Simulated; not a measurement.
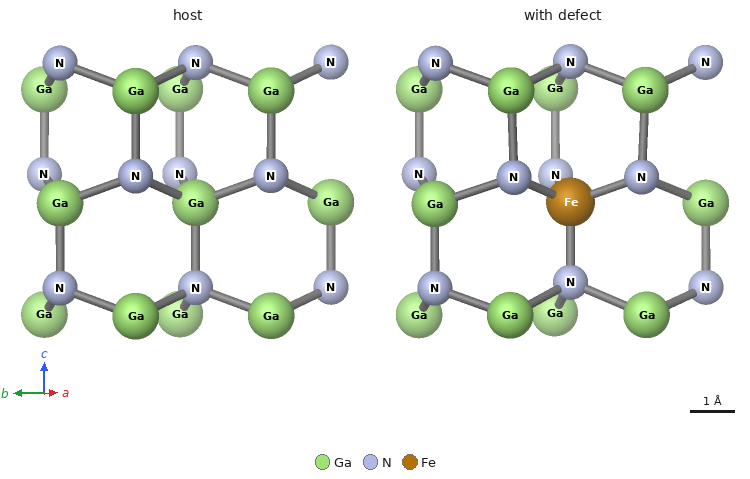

Left: perfect GaN. Right: the same region with one point defect, after relaxing the atoms in a supercell of 192 sites. The picture is a ball-and-stick view of the atoms within 4.6 Å of one point, in a slice 4.2 Å thick across the line of sight, seen from a free direction.

Method: DFT, PBEsol, PAW, plane waves. (plane-wave cutoff 420 eV; k-point mesh 1 × 1 × 1; mesh shifted by (0.25, 0.25, 0.25); no spin polarisation) Fermi-Dirac smearing of 0.01 eV. A uniform background neutralises the charged cell. The axes drawn are those of the host's conventional cell.

### What kind of defect was made?

A gallium atom is replaced by iron.

The charge state of the cell is +1.

### How does the lattice respond?

In the host the Ga atom has 4 N at 1.94 to 1.96 Å; the Fe atom ends with 4 N at 1.82 to 1.85 Å. Of the host's atoms, a nitrogen atom moves furthest from its site, by 0.12 Å.

Limits of the set-up: an element that often carries a moment was run without spin polarisation; the cell is charged, on a uniform background, and energies carry no finite-size correction.

Run time: the PBEsol relaxation behind this (192 atoms in its input) took 24 s on one NVIDIA GB300 GPU, with 8 threads of Arm Neoverse V2. The command was `dft run in.yaml --threads 8 --pin off --max-ram 118750MiB --runs-dir r --events-out ev --progress --plain --backend cuda --devices 0,`. The machine was shared with other jobs. The program was a development build.
